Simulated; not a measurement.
# EuPd2As2: the cost of one run

Computed with an electronic-structure code (DFT PBE+U (U_eff = 6 eV on Eu 4f), scalar-relativistic, plane waves, PAW, unless a step's input says otherwise).

These runs use a low cutoff (300 eV) and a coarse mesh on purpose, to show what cheap settings give: their numbers aren't properties of the material.

## (1) The structure to begin with

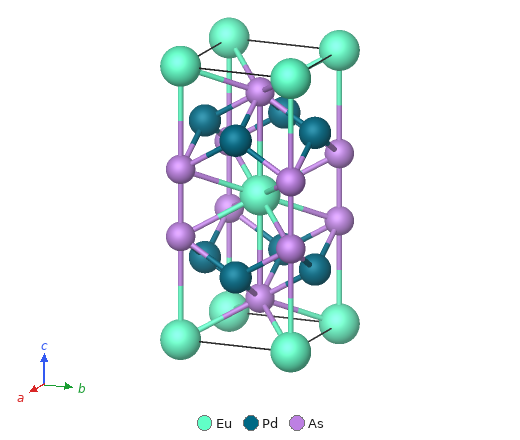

Start, viewed slightly off an axis; europium green, palladium blue, arsenic purple. Atoms on the faces are drawn again on the opposite ones. The cell drawn here is the conventional one.

As a file:

```xyz
5
Lattice="-2.1649 2.1649 5.0850 2.1649 -2.1649 5.0850 2.1649 2.1649 -5.0850" Properties=species:S:1:pos:R:3 pbc="T T T"
Eu    0.0000    0.0000    0.0000
Pd    0.0000    2.1649    2.5425
Pd    2.1649    0.0000    2.5425
As    0.0000    0.0000    3.8361
As    0.0000    0.0000    6.3339
```

Starting moments: Eu 7.00 μB.

## (2) First run, at the start cell

Input file input.yaml:

```yaml
crystal:
  lattice:
    - [-2.1649, 2.1649, 5.085]
    - [2.1649, -2.1649, 5.085]
    - [2.1649, 2.1649, -5.085]
  atoms:
    - { symbol: Eu, position: [0.0, 0.0, 0.0], spin: 7.0 }
    - { symbol: Pd, position: [0.75, 0.25, 0.5] }
    - { symbol: Pd, position: [0.25, 0.75, 0.5] }
    - { symbol: As, position: [0.3772, 0.3772, 0.0] }
    - { symbol: As, position: [0.6228, 0.6228, 0.0] }
basis:
  ecutwfc: 300
  ecutrho_ratio: 4
kpoints:
  mp_grid: { grid: [5, 5, 5] }
hamiltonian:
  xc: pbe
  hubbard: { sites: [{ species: Eu, l: f, u_eff: 6.0 }] }
scf:
  occupations: { method: gaussian, width: 0.05 }
output:
  forces: true
  stress: true
  eigenvalues: true
  populations: true
  hubbard: { sites: [{ species: Eu, l: f }] }
magnetization:
  spin_polarized: true
```

Command:

```sh
$ dft run input.yaml --threads 4 --pin off --max-ram 10240MiB --backend cpu --events-out ev --progress --plain --runs-dir out
```

Q: Estimate wall time and peak memory on 4 threads of Arm Neoverse V1, shared host.

About 8.8 s, with a peak of 0.53 GiB.
